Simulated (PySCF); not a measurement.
**C2H6F2O2Si2: density, localisation and related maps**

Input

```
{"job": {"kind": "nmr", "xc": "PBE0", "basis": "pcSseg-1"}, "charge": 0, "multiplicity": 1}
C      0.560168     1.490946     1.559567
C     -0.075545     0.557128     0.870288
O      0.486965    -0.389408     0.104916
Si     2.031061    -0.648237    -0.370103
O     -1.422553     0.467105     0.880950
Si    -2.316625    -0.589949     0.050940
F     -2.246883    -0.295236    -1.513569
F     -3.781674    -0.150194     0.473019
H      1.629756     1.557284     1.543548
H      0.006753     2.199170     2.143494
H      2.865390    -0.917462     0.802000
H      1.812832    -1.814476    -1.208796
H      2.541253     0.520944    -1.083604
H     -2.091577    -1.988087     0.285235
```

Run with:

```sh
OMP_NUM_THREADS=1 python probes_run.py task.json out
```

Geometry: GFN2-xTB.

These are results of PBE0/pcSseg-1, SCF density, gas phase, non-relativistic (PySCF 2.14.0), not measurements.

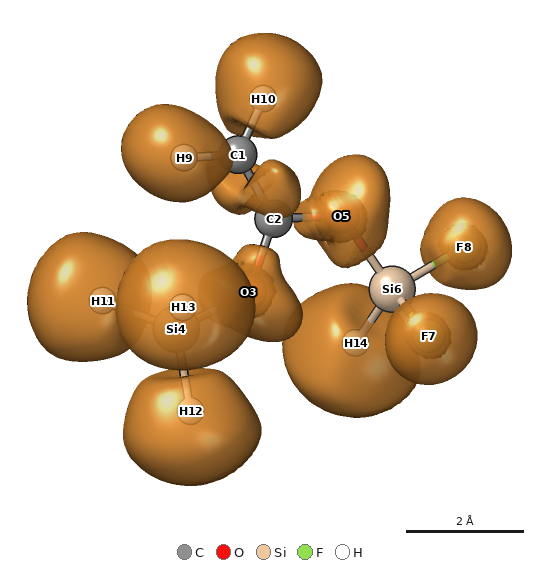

Figure 1. Isosurface of the electron localisation function at 0.75 (orange), seen at a tilt. Core shells and regions of very low density are left out.

Q: What do the ELF domains correspond to?

A: The surface consists of one region between bonded C–C atoms (shared pairs), six regions around hydrogen nuclei, two regions on O in which the atom's valence shell and bonds are merged and two regions wrapped around F (its lone pairs, merged into a ring or cap).


C–C (1.32 Å): the ELF peaks at about 0.90 between the atoms; a multiple bond. C–O (1.34 Å): the ELF peaks at about 0.90 between the atoms (a shared but strongly polarised pair).

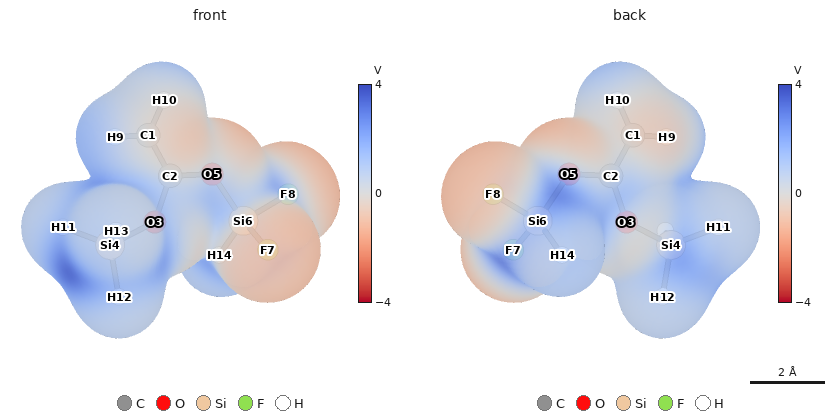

Figure 2. The electrostatic potential painted on the density surface at 0.004 e/bohr³, seen from the front and from behind; the colour scale runs from red (negative) to blue (positive).

Q: Where is the surface potential most negative and most positive?

A: The most negative region (about −1.1 V) lies over O5 and F8, the most positive (about +3.0 V) over Si4.

Q: How polar is the molecule by this calculation?

A: Its dipole moment is 3.43 D.

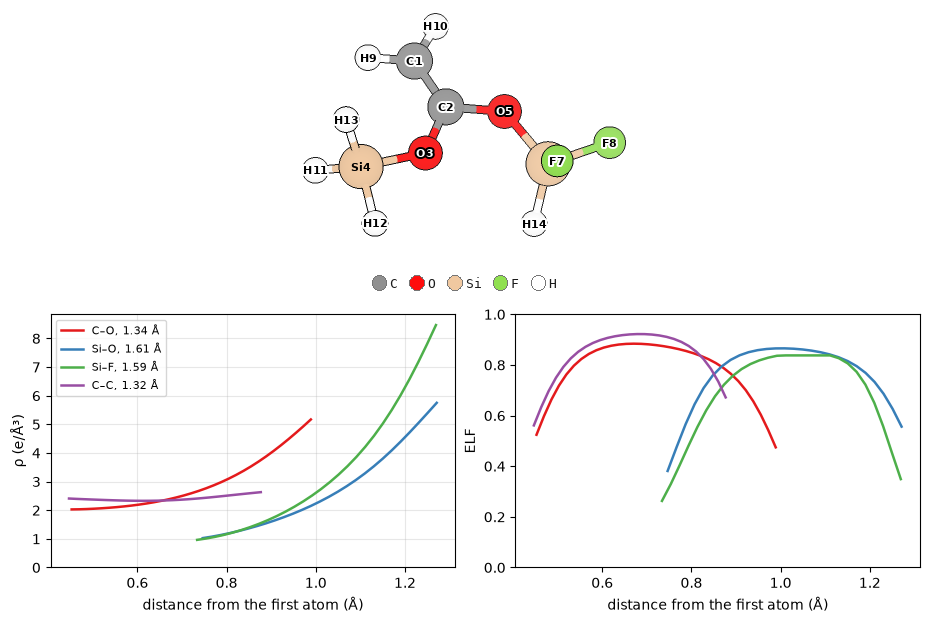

Figure 3. Electron density and electron localisation function along straight lines between neighbouring atoms. The curves leave out the atomic cores. The structure is drawn too.

Q: What can be read from the curves?

A: C–O (1.34 Å): ρ at the midpoint is about 2.4 e/Å³; the ELF peaks at about 0.90 between the atoms: a polar covalent bond.
Si–O (1.61 Å): the density is about 1.2 e/Å³ at the midpoint; the ELF peaks at about 0.85 between the atoms: a short, strongly polar bond.
Si–F (1.59 Å): ρ is about 1.1 e/Å³ halfway; the ELF peaks at about 0.85 in the valence shell of F, 0.6 Å from its nucleus, and is about 0.50 at the midpoint.
C–C (1.32 Å): ρ at the midpoint is about 2.3 e/Å³; the ELF peaks at about 0.90 between the atoms; a multiple bond.

The PBE0/pcSseg-1 NMR shielding run behind this (14 atoms in its input) took 60 s (wall time) on one thread of Arm Neoverse N1, with a peak memory of 0.81 GiB. The host was shared with other jobs.
